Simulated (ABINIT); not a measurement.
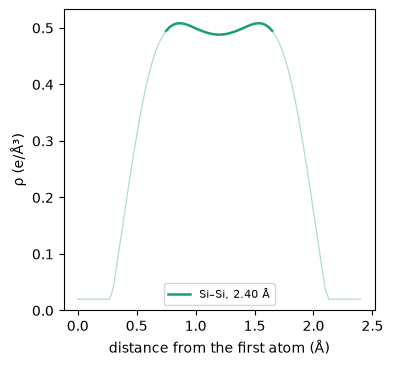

Si. Valence charge density (pseudo) along straight lines between neighbouring atoms. Thin, pale parts lie inside the atomic spheres.

Level of theory: ABINIT 10.8.3, Kohn-Sham DFT of a periodic cell, RPBE, JTH PAW PBE v2.0.

Core electrons are frozen (PAW), and the valence fields are smoothed inside the atomic spheres.

```
CELL_PARAMETERS angstrom
2.39932 0.00000 0.00000
0.00000 2.41794 0.00000
0.00000 0.00000 23.80000
ATOMIC_POSITIONS crystal
Si 0.50000 0.50000 0.29412
```

### What can be read from the curves?

Si–Si (2.40 Å): the density is about 0.49 e/Å³ at the midpoint.

The RPBE band structure behind this took 68 s of wall time on 4 MPI ranks of Arm Neoverse V2. Launch command: `mpirun --bind-to none -np 4 abinit run.abi > log 2>&1`. The host was shared with other jobs.
